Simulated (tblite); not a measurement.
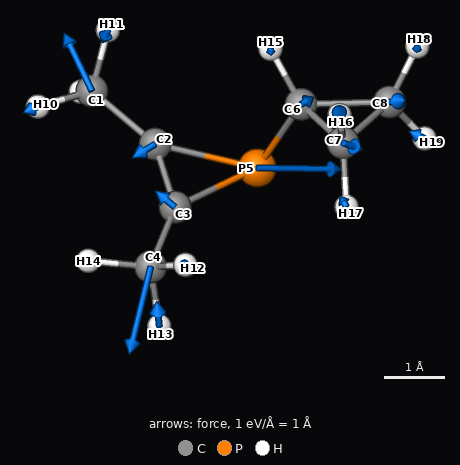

Starting geometry of C7H11P with the computed forces as blue arrows. A ball-and-stick model, seen at a tilt.

The calculation used GFN2-xTB geometry optimisation, gas phase (tblite 0.8.0). 

What follows when this structure is relaxed?

It isn't relaxed: the largest force vector, on P atoms, is 1.68 eV/Å. The final displacements have little in common with the starting forces (cosine between the two patterns 0.04). The atom that moves furthest after the best rigid fit is an H atom (1.39 Å). By element the largest moves are H 1.39 Å, C 0.75 Å, P 0.54 Å. Some distances before and after: C–P 1.794 → 1.842 Å, C–C 1.433 → 1.471 Å, C–H 1.111 → 1.089 Å, C–P 1.845 → 1.860 Å. Bond angles that change, for instance: C–C–H 120.4° → 117.9°. Among other motions, torsion angles change about C–P by about 60°. The energy falls by 3.51 kcal/mol in 145 geometry steps.
